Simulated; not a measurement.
# Amorphous HfO₂ at 8.35 g/cm³: density of states by PBEsol, PBE, r²SCAN and HSE06

Amorphous HfO₂ at 8.35 g/cm³. The cell has 84 atoms. It was melted and quenched with a classical force field, with Zr in place of Hf, then relaxed with PBE. The same atoms were then run with PBEsol, PBE, r²SCAN and HSE06, each at the Γ point alone. Each curve has its zero at its own highest filled level.

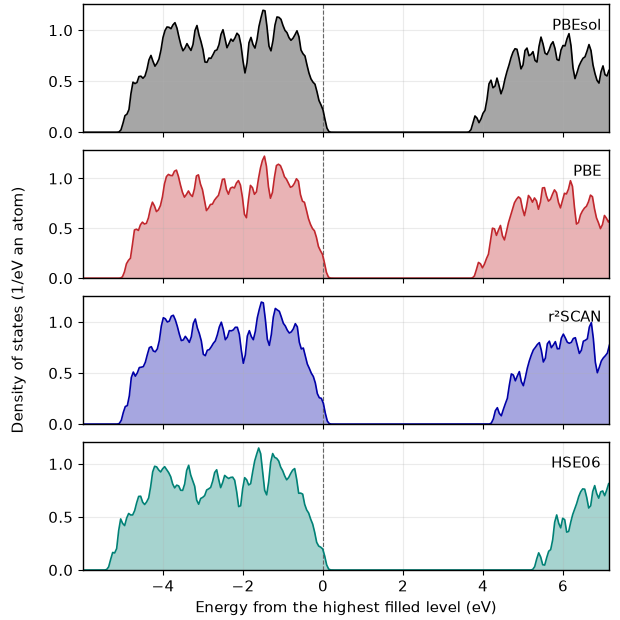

| functional | gap (eV) |
| --- | --- |
| PBEsol | 3.81 |
| PBE | 3.90 |
| r²SCAN | 4.35 |
| HSE06 | 5.40 |

From PBEsol to HSE06 the gap grows by 1.59 eV, from 3.81 to 5.40 eV. Spin–orbit coupling is left out.

Unless a measurement is named, the values are calculated.

Run times and hardware (SCF and DOS, HfO2, 84 atoms, k-mesh 1×1×1), all on 4 threads of Intel Xeon at 2.70GHz, shared host:

| level | cutoff | wall time |
| --- | --- | --- |
| PBE | 420 eV | 44 s |
| HSE06 | 420 eV | 13 min |
| r2SCAN | 500 eV | 87 s |
| PBEsol | 420 eV | 40 s |
